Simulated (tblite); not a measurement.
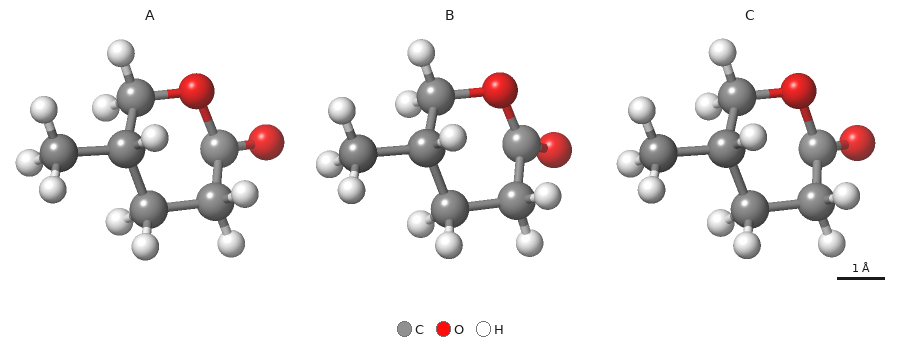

3 geometries from one relaxation of C$_{6}$H$_{10}$O$_{2}$ (charge −1, multiplicity 2), in shuffled order. A ball-and-stick model, seen from a free direction.

Method: GFN2-xTB geometry optimisation, gas phase (tblite). 

Question: Order the frames from highest to lowest energy.

Answer: B, C, A. They are steps 0, 12, 52, at +38.2 kJ/mol, +2.72 kJ/mol relative to the last. The energy falls by 38.2 kJ/mol in 52 geometry steps. The largest move after the best rigid fit is that of an O atom, 0.34 Å. Largest moves by element: O 0.34 Å, C 0.19 Å, H 0.11 Å. Among the contacts that change: C–O 1.389 → 1.505 Å, C–O 1.436 → 1.379 Å, C–O 1.255 → 1.282 Å, C–H 1.088 → 1.108 Å. Among the angles between lasting bonds that change: O–C–O 128.9° → 115.9°, C–C–O 115.2° → 121.7°, C–C–O 114.5° → 108.0°.

Run time: the GFN2-xTB geometry optimisation behind this (18 atoms in its input) took 0.25 s on one thread of Arm Neoverse V2, with a peak memory of 0.18 GiB. The host was shared, so the time is rough.
